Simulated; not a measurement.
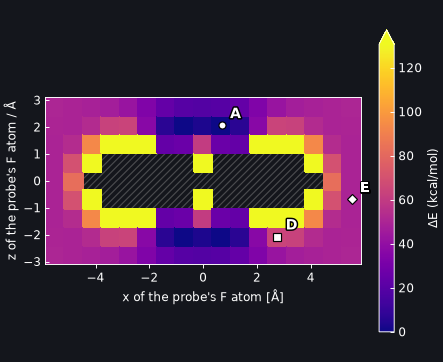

Be₂Cl₂F₂ with the probe F-. The probe is moved over the plane through the molecule's long axis and the normal of its main plane. Coordinates scanned: (1) x of the probe's F atom; (2) z of the probe's F atom. Nothing is relaxed (molecule and probe rigid). The scan uses a 17 × 9 grid; 33 points were computed and 87 follow by symmetry. At 33 points there is no value (left out of the scan, as a rule where atoms come close). Points are written as (first, second). All energies are given in kcal/mol relative to the lowest grid point. Energies and slopes of some neighbouring points disagree (a jump in structure or state, or too coarse a mesh). The calculation used RKS PBE0-D4/def2-SVPD.

In the figure: one coloured cell a grid point, one colour for all values above the top of the scale, hatched blanks where no value was computed, lettered points.

### Rank the lettered points by energy, lowest first.

A (0 kcal/mol), E (49 kcal/mol), D (64 kcal/mol).

Run time: the run behind this (7 atoms in its input) took 12 min on one thread of Arm Neoverse N1. Command: `dft run input.yaml --threads 1 --pin off --max-ram 2560MiB --backend cpu --events-out ev --progress --plain --runs-dir out`. The host was shared, so the time is rough. The program was a development build.
